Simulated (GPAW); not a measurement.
CH$_{5}$SSi: property calculation (part 1 of 2)

System: CH$_{5}$SSi, multiplicity 2.
Method: PBE/dzp, UKS, scalar-relativistic datasets (GPAW 26.7.0).

The geometry comes from this level: PBE0-D4/def2-TZVP.

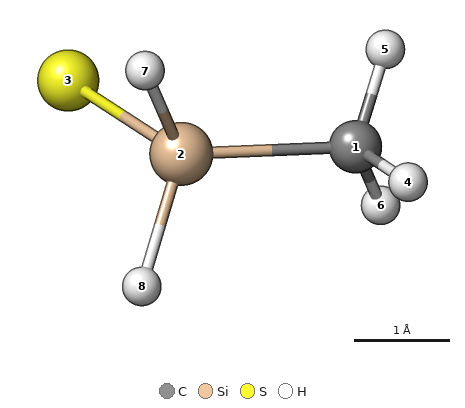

Figure 1. The structure (ball-and-stick view, seen at a tilt; atoms are numbered from 1 in the order of the input).

The input (ch5ssi_sp.py):
```python
import numpy as np
from ase.io import read
from ase.units import Debye
from gpaw import GPAW

# Atomic positions
molecule = read('ch5ssi.sdf')
molecule.center(vacuum=4.5)
molecule.set_initial_magnetic_moments([0.333333, 0.333333, 0.333333, 0.0, 0.0, 0.0, 0.0, 0.0])

# GPAW settings
calc = GPAW(mode='lcao',
            basis='dzp',
            h=0.18,
            xc='PBE',
            occupations={'name': 'fermi-dirac', 'width': 0.0, 'fixmagmom': True},
            maxiter=150,
            symmetry='off',
            txt='-')
molecule.calc = calc

energy = molecule.get_potential_energy()
print(f'Energy                  {energy:.5f} eV')
forces = molecule.get_forces()
print('Forces (eV/Ang)')
for symbol, f in zip(molecule.symbols, forces):
    print(f'{symbol:2} {f[0]:9.4f} {f[1]:9.4f} {f[2]:9.4f}')
dipole = molecule.get_dipole_moment() / Debye
print(f'Dipole                  {np.linalg.norm(dipole):.3f} D')
print('Moments:', molecule.get_magnetic_moments().round(3))
```

File ch5ssi.sdf:
```

     RDKit          3D

  8  7  0  0  0  0  0  0  0  0999 V2000
   -0.5987    0.7981   -0.2130 C   0  0  0  0  0  0  0  0  0  0  0  0
    0.4276   -0.7294    0.0839 Si  0  0  0  0  0  4  0  0  0  0  0  0
    1.8902   -0.5041    1.6092 S   0  0  0  0  0  1  0  0  0  0  0  0
   -1.2994    0.6284   -1.0353 H   0  0  0  0  0  0  0  0  0  0  0  0
    0.0385    1.6474   -0.4664 H   0  0  0  0  0  0  0  0  0  0  0  0
   -1.1753    1.0554    0.6781 H   0  0  0  0  0  0  0  0  0  0  0  0
    1.2585   -1.0630   -1.1097 H   0  0  0  0  0  0  0  0  0  0  0  0
   -0.4491   -1.8901    0.3973 H   0  0  0  0  0  0  0  0  0  0  0  0
  2  1  1  0
  3  2  1  0
  4  1  1  0
  5  1  1  0
  6  1  1  0
  7  2  1  0
  8  2  1  0
M  RAD  1   3   2
M  END
$$$$
```

Launched with:
```bash
OMP_NUM_THREADS=1 python ch5ssi_sp.py
```

The program's output:
```
__  _  _
 | _ |_)|_||  |
 |__||  | ||/\| - 26.7.0

units:  Angstrom and eV
cores:  1
OpenMP: False

Versions:
  Python: 3.12.14
  ASE:    3.29.0
  Numpy:  2.5.5
  Scipy:  1.18.1
  Libxc:  7.0.0

        _gpaw.cpython-312-aarch64-linux-gnu.so

Input parameters:
  mode=LCAO(),
  basis={'default': 'dzp'},
  h=0.18,
  maxiter=150,
  occupations=Occupations(name='fermi-dirac', width=0.0, fixmagmom=True),
  symmetry=Symmetry(point_group=False, time_reversal=False),
  xc=XC(name='PBE')
         .-----------------------------.
        /|                             |
       / |                             |
      /  |                             |
     /   |                             |
    /    |                             |
   /     |                             |
  /      |                             |
 *       |                             |
 |       |                             |
 |       |       H      S              |
 |       |        C H                  |
 |       |       H  Si                 |
 |       |            H                |
 |       .-----------------------------.
 |      /                             /
 |     /                             /
 |    /                             /
 |   /                             /
 |  /                             /
 | /                             /
 |/                             /
 *-----------------------------*

Atoms  # Å, Bohr magnetons
|   | symbol |        x |        y |        z |    initial magnetic moments |
|---|--------|----------|----------|----------|-----------------------------|
| 0 |      C | 5.200700 | 7.188200 | 5.396700 | ( 0.0000,  0.0000,  0.3333) |
| 1 |     Si | 6.227000 | 5.660700 | 5.693600 | ( 0.0000,  0.0000,  0.3333) |
| 2 |      S | 7.689600 | 5.886000 | 7.218900 | ( 0.0000,  0.0000,  0.3333) |
| 3 |      H | 4.500000 | 7.018500 | 4.574400 | ( 0.0000,  0.0000,  0.0000) |
| 4 |      H | 5.837900 | 8.037500 | 5.143300 | ( 0.0000,  0.0000,  0.0000) |
| 5 |      H | 4.624100 | 7.445500 | 6.287800 | ( 0.0000,  0.0000,  0.0000) |
| 6 |      H | 7.057900 | 5.327100 | 4.500000 | ( 0.0000,  0.0000,  0.0000) |
| 7 |      H | 5.350300 | 4.500000 | 6.007000 | ( 0.0000,  0.0000,  0.0000) |

Unit cell  # Å
| periodic |         x |         y |         z |   lengths |    angles |
|----------|-----------|-----------|-----------|-----------|-----------|
|       no | 12.189600 |  0.000000 |  0.000000 | 12.189600 | 90.000000 |
|       no |  0.000000 | 12.537500 |  0.000000 | 12.537500 | 90.000000 |
|       no |  0.000000 |  0.000000 | 11.718900 | 11.718900 | 90.000000 |

Number of symmetries: 1
Symmetry operations  # r_c * U_cc + t_c -> r_c
|   | kind |            matrix            |
|---|------|------------------------------|
| 0 |  E   |  1, 0, 0,  0, 1, 0,  0, 0, 1 |

BZ-sampling:
  Number of BZ points: 1
  Number of IBZ points: 1

  Monkhorst-Pack size: [1, 1, 1]
  Monkhorst-Pack shift: [0, 0, 0]

K-points  # in reciprocal-cell coordinates
|   |                                coordinates |     weight |
|---|--------------------------------------------|------------|
| 0 | (  0.00000000,   0.00000000,   0.00000000) | 1.00000000 |

basis functions: 64
Spin-components: 2 (collinear spins)
Bands:           16
Projectors:      30
Spin-degeneracy: 1
Datatype:        <class 'float'>

  Storage: CPU
  Wave functions: 16_384 bytes (16_384 per core)

Parallelization:
  kpt:    1
  domain: 1
  band:   1

Density:
  Valence electrons: 19.0
  Components: 2
  Grid points: [68 68 64]
  Charge: 0.0  # |e|

Potential:
  Grid points: [68 68 64]

species:
  C:
    name:    Carbon
    Z:       6.0
    valence: 4
    core:    2
    charge:  0.0  # [|e|]
    file:    C.PBE.gz
    compensation charges:
      type: gauss
      rc: 0.20  # [Å]
      lmax: 2
    cutoffs:
      filter: 1.14  # [Å]
      core: 1.14  # [Å]
    projectors
    | kind |    occ | energy [eV] | rcut [Å] |
    |------|--------|-------------|----------|
    |   2s |  2.000 |     -13.751 |    0.635 |
    |   2p |  2.000 |      -5.284 |    0.635 |
    |    s |        |      13.461 |    0.635 |
    |    p |        |      21.927 |    0.635 |
    |    d |        |       0.000 |    0.635 |

    LCAO basis set for C:
      Name: dzp
      File: C.dzp.basis.gz
      Number of radial functions: 5
      Number of spherical harmonics: 13
        l=0, rc=5.5469 Bohr: 2s-sz confined orbital
        l=1, rc=6.6719 Bohr: 2p-sz confined orbital
        l=0, rc=3.0312 Bohr: 2s-dz split-valence wave
        l=1, rc=3.7500 Bohr: 2p-dz split-valence wave
        l=2, rc=6.6719 Bohr: d-type Gaussian polarization
      Number of RI-basis functions 0

  Si:
    name:    Silicon
    Z:       14.0
    valence: 4
    core:    10
    charge:  0.0  # [|e|]
    file:    Si.PBE.gz
    compensation charges:
      type: gauss
      rc: 0.33  # [Å]
      lmax: 2
    cutoffs:
      filter: 1.86  # [Å]
      core: 2.06  # [Å]
    projectors
    | kind |    occ | energy [eV] | rcut [Å] |
    |------|--------|-------------|----------|
    |   3s |  2.000 |     -10.812 |    1.058 |
    |   3p |  2.000 |      -4.081 |    1.058 |
    |    s |        |      16.399 |    1.058 |
    |    p |        |      23.130 |    1.058 |
    |    d |        |       0.000 |    1.058 |

    LCAO basis set for Si:
      Name: dzp
      File: Si.dzp.basis.gz
      Number of radial functions: 5
      Number of spherical harmonics: 13
        l=0, rc=6.8594 Bohr: 3s-sz confined orbital
        l=1, rc=9.0625 Bohr: 3p-sz confined orbital
        l=0, rc=3.8906 Bohr: 3s-dz split-valence wave
        l=1, rc=5.2344 Bohr: 3p-dz split-valence wave
        l=2, rc=9.0625 Bohr: d-type Gaussian polarization
      Number of RI-basis functions 0

  S:
    name:    Sulfur
    Z:       16.0
    valence: 6
    core:    10
    charge:  0.0  # [|e|]
    file:    S.PBE.gz
    compensation charges:
      type: gauss
      rc: 0.24  # [Å]
      lmax: 2
    cutoffs:
      filter: 1.77  # [Å]
      core: 1.66  # [Å]
    projectors
    | kind |    occ | energy [eV] | rcut [Å] |
    |------|--------|-------------|----------|
    |   3s |  2.000 |     -17.254 |    0.974 |
    |   3p |  4.000 |      -7.008 |    0.979 |
    |    s |        |       9.957 |    0.974 |
    |    p |        |      20.203 |    0.979 |
    |    d |        |       0.000 |    0.900 |

    LCAO basis set for S:
      Name: dzp
      File: S.dzp.basis.gz
      Number of radial functions: 5
      Number of spherical harmonics: 13
        l=0, rc=5.5156 Bohr: 3s-sz confined orbital
        l=1, rc=6.9375 Bohr: 3p-sz confined orbital
        l=0, rc=3.0469 Bohr: 3s-dz split-valence wave
        l=1, rc=3.9375 Bohr: 3p-dz split-valence wave
        l=2, rc=6.9375 Bohr: d-type Gaussian polarization
      Number of RI-basis functions 0

  H:
    name:    Hydrogen
    Z:       1.0
    valence: 1
    core:    0
    charge:  0.0  # [|e|]
    file:    H.PBE.gz
    compensation charges:
      type: gauss
      rc: 0.15  # [Å]
      lmax: 2
    cutoffs:
      filter: 0.85  # [Å]
      core: 0.53  # [Å]
    projectors
    | kind |    occ | energy [eV] | rcut [Å] |
    |------|--------|-------------|----------|
    |   1s |  1.000 |      -6.494 |    0.476 |
    |    s |        |      20.717 |    0.476 |
    |    p |        |       0.000 |    0.476 |

    LCAO basis set for H:
      Name: dzp
      File: H.dzp.basis.gz
      Number of radial functions: 3
      Number of spherical harmonics: 5
        l=0, rc=6.4219 Bohr: 1s-sz confined orbital
        l=0, rc=3.6094 Bohr: 1s-dz split-valence wave
        l=1, rc=6.4219 Bohr: p-type Gaussian polarization
      Number of RI-basis functions 0

Reference energy: -19834.043074  # eV

eigensolver:
  <gpaw.new.lcao.eigensolver.LCAOEigensolver object at 0xfbd056970590>
density mixing:
  MSR1-Mixer
  Pratt-step length: 0.05
  Maximum mixing coefficient: 0.75
  Old densities: 10
  SVD Regularization: 0.005
  Good broyden scale: 1.0
  Trust region scale: 1.0
  Backstep threshold: 4.0
  History deletion threshold: 6.0
  Fourier metric: weight=20.0, sigma=0.015

occupation numbers:
  Fixed magnetic moment: 1.000
  # Zero width

FastPoissonSolver using
    Stencil: 6*3+1=19 point O(h^6) finite-difference Laplacian
    FFT axes: []
    FST axes: [np.int64(2), np.int64(0), np.int64(1)]

xc functional:
  name: PBE with 2 nearest neighbor stencil
interpolation: tri-quintic # 5. degree polynomial

         .-----------------------------.
        /|                             |
       / |                             |
      /  |                             |
     /   |                             |
    /    |                             |
   /     |                             |
  /      |                             |
 *       |                             |
 |       |                             |
 |       |       H      S              |
 |       |        C H                  |
 |       |       H  Si                 |
 |       |            H                |
 |       .-----------------------------.
 |      /                             /
 |     /                             /
 |    /                             /
 |   /                             /
 |  /                             /
 | /                             /
 |/                             /
 *-----------------------------*
```

Cost: the GPAW run behind this (8 atoms in its input) needed 19 s on one thread of Arm Neoverse V2. The host was shared, so the time is rough.
